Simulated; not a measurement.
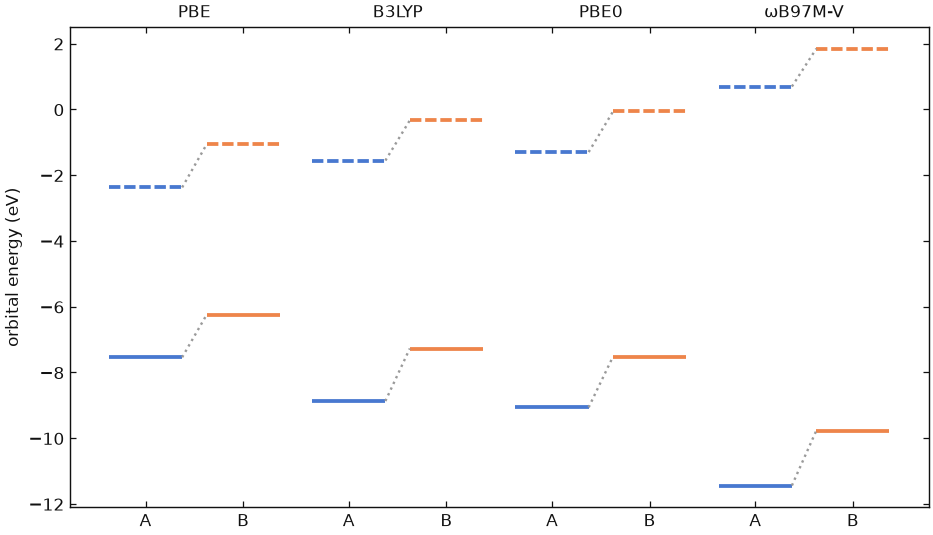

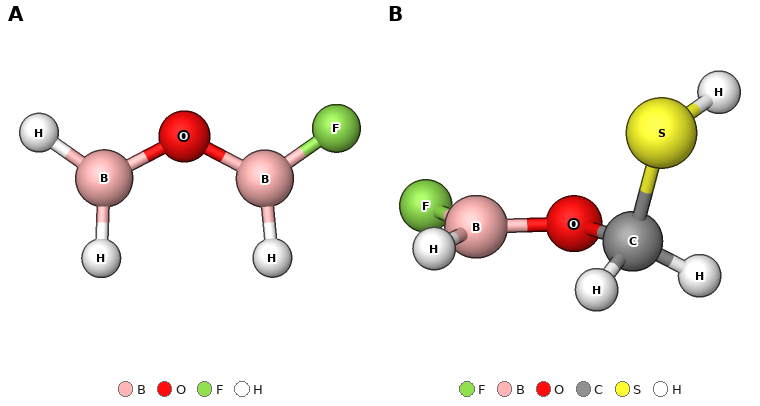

One change: A, B₂H₃OF (SMILES BOBF), becomes B, CH₄BFOS (SMILES FBOCS). BH₂ on O is replaced by CH₃S (bound through C). HOMO (solid) and LUMO (dashed) computed in def2-TZVPP at PBE0-D4/def2-TZVP geometries, both minima by their frequencies, gas phase. Empty levels above zero depend strongly on the basis.

What does the change do to HOMO and LUMO?

PBE: the HOMO rises by 1.29 eV, the LUMO rises by 1.31 eV, and the separation goes from 5.17 to 5.18 eV. B3LYP: the HOMO rises by 1.60 eV, the LUMO rises by 1.22 eV, and the separation goes from 7.32 to 6.94 eV. PBE0: the HOMO rises by 1.55 eV, the LUMO rises by 1.24 eV, and the separation goes from 7.76 to 7.46 eV. ωB97M-V: the HOMO rises by 1.67 eV, the LUMO rises by 1.15 eV, and the separation goes from 12.14 to 11.62 eV.

Do the functionals agree on the effect?

They agree on the direction for both levels; the HOMO shift lies between 1.29 and 1.67 eV and the LUMO shift between 1.15 and 1.31 eV, while the separations themselves differ by up to 7.0 eV between functionals.

Caveats: one conformer of each flexible molecule.
